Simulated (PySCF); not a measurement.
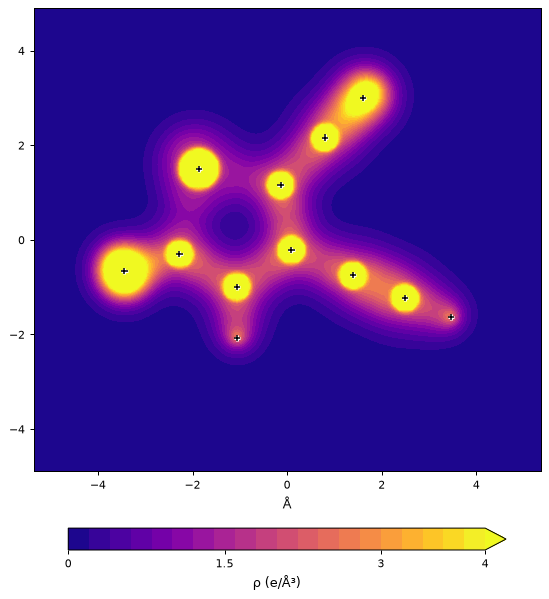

The total electron density on a plane through atoms (crosses mark nuclei in the plane).

The calculation used PBE0/def2-SVPD, SCF density, gas phase in PySCF.

Candidates:
A. C$_{3}$H$_{9}$ClOSi (SMILES CC(C)O[SiH2]Cl)
B. C$_{7}$H$_{2}$NOS (SMILES C#Cc1cc([O-])sc1C#N) (charge −1)

> Which candidate gave the map?

Candidate B: C$_{7}$H$_{2}$NOS on the molecular plane, which holds C, O, S, N and H. C–N (1.16 Å): ρ is about 3.5 e/Å³ halfway. C–C (1.20 Å): ρ is about 2.7 e/Å³ halfway.

Time and hardware: of two timed runs behind this (TDDFT PBE0/def2-SVPD), the shorter took 22 s of wall time and the longer 52 s, on one thread of AMD EPYC 9R45 (where recorded). Some shared hosts.
